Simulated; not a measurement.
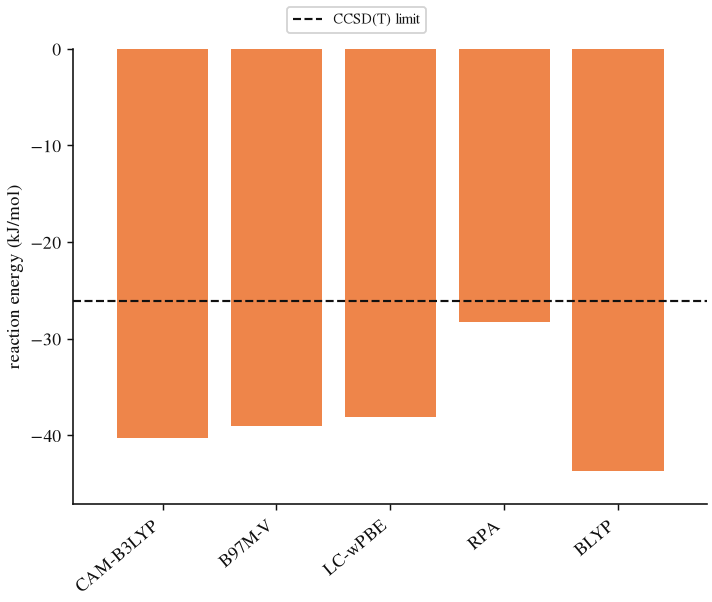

Electronic reaction energy of BGeH₅O (B[O][GeH3]) + HF (F) → GeH₃F ([F][GeH3]) + BH₃O (BO) (SMILES in brackets) at several levels (functionals in def2-TZVPP unless a basis is named), isolated molecules at PBE0-D4 triple-zeta geometries, minima by their frequencies, no zero-point or thermal terms. The line is frozen-core CCSD(T) at the basis limit (MP2 extrapolated from triple and quadruple zeta, plus CCSD(T) less MP2 in a smaller set). RPA holds a correlation term that converges slowly with the basis, so part of the distance to the limit is basis error. No dispersion term is added to CAM-B3LYP, LC-wPBE and BLYP.

> Which level comes closest to the line (CCSD(T) limit), and which misses most?

Closest RPA (−28.3 kJ/mol), against −26.1 kJ/mol; farthest BLYP (−43.7 kJ/mol).

> What do zero-point energy and temperature add?

Zero-point change 6.5 kJ/mol; at 298.15 K and 1 bar the CCSD(T) limit plus thermal terms gives an enthalpy of reaction of −22.6 and a free energy of −23.8 kJ/mol (harmonic PBE0-D4 modes, ideal gas).

Note: no scalar relativity up to krypton; outer-core shells are correlated without core-valence functions, which makes the correlated values less sure.
